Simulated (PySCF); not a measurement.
## Atomic calculation for Tl

- system: Tl, configuration 1s2 2s2 2p6 3s2 3p6 3d10 4s2 4p6 4d10 4f14 5s2 5p6 5d10 6s1 6p2, multiplicity 4.
- method: unrestricted TPSSh, aug-cc-pwCVTZ-DK3, spin-free X2C-1e, Gaussian nucleus (PySCF)

## The input
```python
from pyscf import gto, scf, dft, mp, cc
import basis_set_exchange as bse
mol = gto.M(atom="Tl 0 0 0", charge=0, spin=3, symmetry="D2h",
            basis=gto.basis.parse(bse.get_basis("aug-cc-pwCVTZ-DK3", elements=["Tl"], fmt="nwchem")),
            nucmod="G")
mf = dft.UKS(mol, xc="TPSSH").sfx2c1e()
mf.irrep_nelec = {'Ag': (12, 11), 'B1g': (3, 3), 'B2g': (3, 3), 'B3g': (3, 3), 'Au': (1, 1), 'B1u': (7, 6), 'B2u': (7, 6), 'B3u': (6, 6)}
mf.kernel()
```

The script is an equivalent of what the driver set up; the driver started from orbitals of its own, so the log can be shorter than this script's would be, and it computed the properties (radii, ⟨L²⟩, response) afterwards. It held the occupations shell by shell, which the script's counts by irreducible representation don't always enforce.

Hardware: 1 CPU thread, shared host.

## Log (extracts)
```
damping factor = 0
level_shift factor = 0
DIIS = <class 'pyscf.scf.diis.CDIIS'>
diis_start_cycle = 1
diis_space = 10
diis_damp = 0
SCF conv_tol = 1e-09
SCF conv_tol_grad = None
number electrons alpha = 42  beta = 39
XC functionals = TPSSH
    V. N. Staroverov, G. E. Scuseria, J. Tao, and J. P. Perdew.,  J. Chem. Phys. 119, 12129 (2003)
cycle= 1 E= -20246.7879286192  delta_E= -0.019  |g|= 0.241  |ddm|= 0.669
cycle= 2 E= -20246.7869054992  delta_E= 0.00102  |g|= 0.233  |ddm|= 0.261
cycle= 3 E= -20246.7914505315  delta_E= -0.00455  |g|= 0.0236  |ddm|= 0.137
cycle= 4 E= -20246.791555993  delta_E= -0.000105  |g|= 0.000958  |ddm|= 0.027
cycle= 5 E= -20246.7915564551  delta_E= -4.62e-07  |g|= 0.000225  |ddm|= 0.00422
cycle= 6 E= -20246.7915564769  delta_E= -2.18e-08  |g|= 1.76e-05  |ddm|= 0.000531
cycle= 7 E= -20246.7915564771  delta_E= -1.67e-10  |g|= 3.43e-06  |ddm|= 4.1e-05
converged SCF energy = -20246.7915564771  <S^2> = 3.7530511  2S+1 = 4.0015253
```

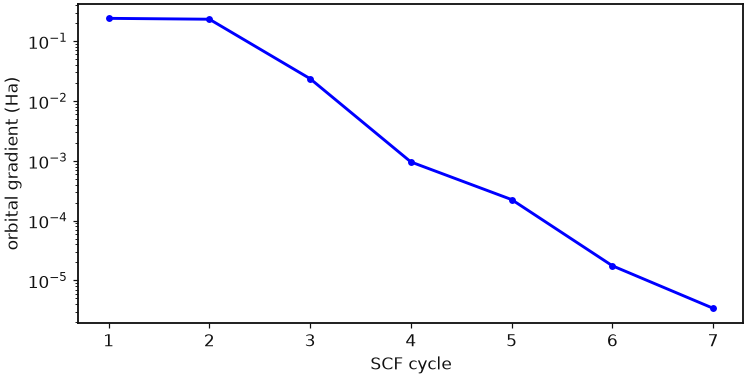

Figure 1. Convergence: orbital gradient against the SCF cycle. The residual falls almost steadily, with no more than small rises or pauses. It goes from 0.24 to 3.4×10⁻⁶ in 7 steps.

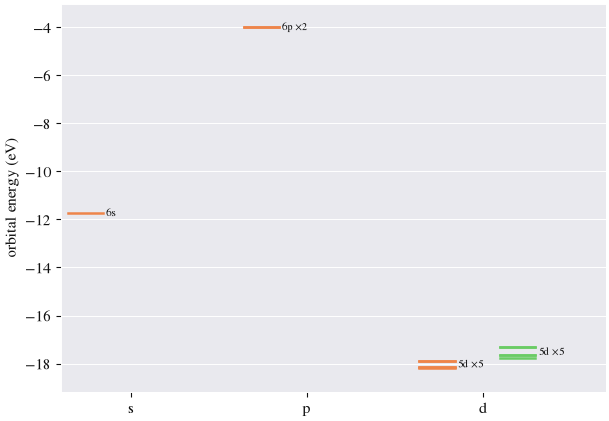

Figure 2. Orbital energies of the mean field, from the top down to −18.2 eV, by angular momentum, α spin at the left of each column and β at the right; ×n counts the orbitals under one label. Empty levels that the record names by l alone aren't drawn. The highest filled orbital is 6p α at −4.01 eV, the lowest empty one s β at −8.77 eV.

## Results in brief

```
      quantity                   value
       outcome               converged
  total energy     −20246.7916 hartree
          ⟨S²⟩                   3.753
          ⟨L²⟩                    2.01
SCF iterations                       7
      CPU time  20 s (integrals apart)
```

## Notes

This is not the ground configuration of the species.
